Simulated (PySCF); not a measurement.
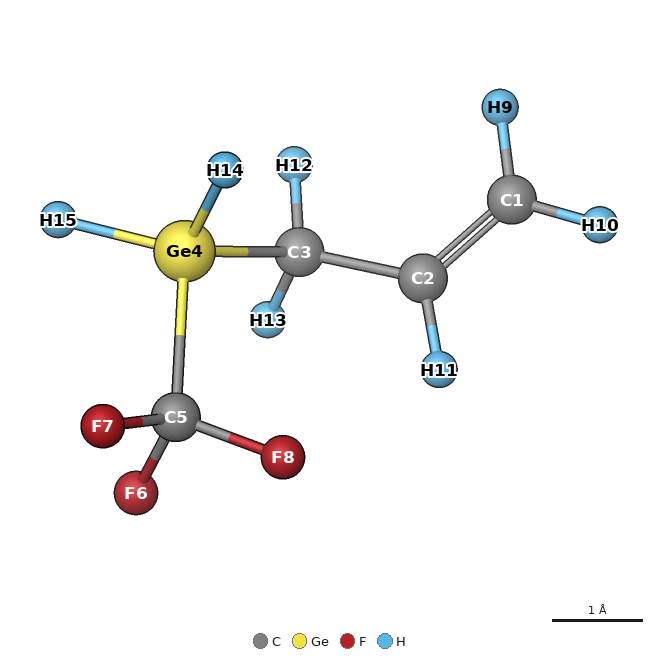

Atoms carry their numbers in the input. Computed geometry: PBE0-D3(BJ)/def2-SVP optimisation. No frequency run is at hand to confirm it as a minimum.

List the bonds and their lengths.

```
   bond  length (Å)
  C1–C2       1.335
  C1–H9       1.095
 C1–H10       1.093
  C2–C3       1.492
 C2–H11       1.097
 C3–Ge4       1.963
 C3–H12       1.102
 C3–H13       1.103
 Ge4–C5       1.999
Ge4–H14       1.535
Ge4–H15       1.538
  C5–F6       1.342
  C5–F7       1.338
  C5–F8       1.343
```

Timing: the PBE0-D3(BJ)/def2-SVP geometry optimisation behind this (15 atoms in its input) took 4.1 min of wall time on one thread of Arm Neoverse V1, with a peak memory of 0.68 GiB. The host was shared with other jobs.
